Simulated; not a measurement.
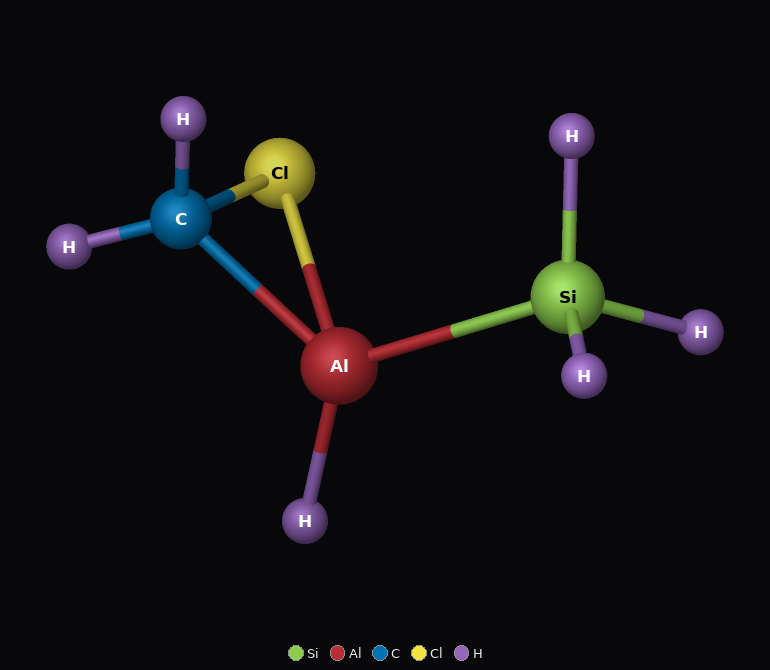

The structure as it stands in the input.

The calculation was set up as follows.

```yaml
crystal:
  periodic: [false, false, false]
  atoms:
    - {symbol: Si, position_ang: [-1.309297, 1.376663, 0.095020]}
    - {symbol: Al, position_ang: [0.498609, -0.017186, -0.784146]}
    - {symbol: C, position_ang: [1.384544, -1.244053, 0.470037]}
    - {symbol: Cl, position_ang: [0.035341, -2.338282, -0.172143]}
    - {symbol: H, position_ang: [-0.891157, 2.805777, 0.205113]}
    - {symbol: H, position_ang: [-1.722393, 0.935492, 1.458896]}
    - {symbol: H, position_ang: [-2.521939, 1.347194, -0.772309]}
    - {symbol: H, position_ang: [1.057472, 0.016297, -2.266498]}
    - {symbol: H, position_ang: [1.234827, -1.187385, 1.545007]}
    - {symbol: H, position_ang: [2.317093, -1.745718, 0.224024]}
basis:
  gaussian: {orbitals: def2-SVP}
hamiltonian: {xc: {name: PBE}, dispersion: d3bj}
md: {timestep: 1 fs, n_steps: 20, ensemble: nvt_nose_hoover, temperature: 700, initial_velocities: maxwell_boltzmann, seed: 315}
```

Command:

```sh
dft run in.yaml --threads 2 --pin off --events-out ev --progress --plain --max-ram 4352MiB
```

Result (its end):

```
mean field -28107.12296764 eV, -1032.9177173686 hartree, gradient 1.6e-5 eV, S^2 0.000000; 1 other end points of the search recorded, 0 dependent functions left out
the calculation of the forces begins
reference -28107.12300912 eV, -1032.9177188929 hartree; 28, 28 occupied and 70, 70 virtual orbitals, 1090 factors
md step    20: t =    20.00 fs  T =   357.8 K  F+E_penalty+E_count = -28107.35217141 eV  E_kin = 0.370015 eV  conserved = -28106.98796773 eV  (26 SCF iters, 3 dispersion substeps)
Total energy: -28107.35221288 eV, -1032.9261419759 hartree
Atom 0 at    -1.296610     1.311119     0.092091 Å, force     0.333913     0.724321    -1.335917 eV/Å
Atom 1 at     0.503200    -0.048131    -0.815866 Å, force     0.128867     0.212174     1.232200 eV/Å
Atom 2 at     1.470081    -1.259159     0.514676 Å, force    -0.248805     0.095479    -2.054742 eV/Å
Atom 3 at     0.001651    -2.233863    -0.159799 Å, force    -0.545264    -0.738558     0.020816 eV/Å
Atom 4 at    -0.965711     2.602239     0.767109 Å, force     0.099884     0.301002    -0.069538 eV/Å
Atom 5 at    -1.849701     0.506466     1.122709 Å, force    -0.807582    -1.052917     1.350120 eV/Å
Atom 6 at    -2.402940     1.517254    -0.940708 Å, force     0.216664     0.085467     0.202895 eV/Å
Atom 7 at     0.870061    -0.233898    -2.269684 Å, force     0.463570    -0.004685    -1.251065 eV/Å
Atom 8 at     1.187368    -1.179042     1.553174 Å, force     0.566354    -0.109484     0.968770 eV/Å
Atom 9 at     2.324079    -1.879118     0.126282 Å, force    -0.207602     0.487202     0.936462 eV/Å
Dipole moment:     0.315012    -0.151891     0.173736 e Å
```

The run converged.

Time and hardware: the run behind this (10 atoms in its input) took 44 s of wall time on 2 threads of Intel Xeon Platinum 8175M. The host was shared, and the program was a development build.
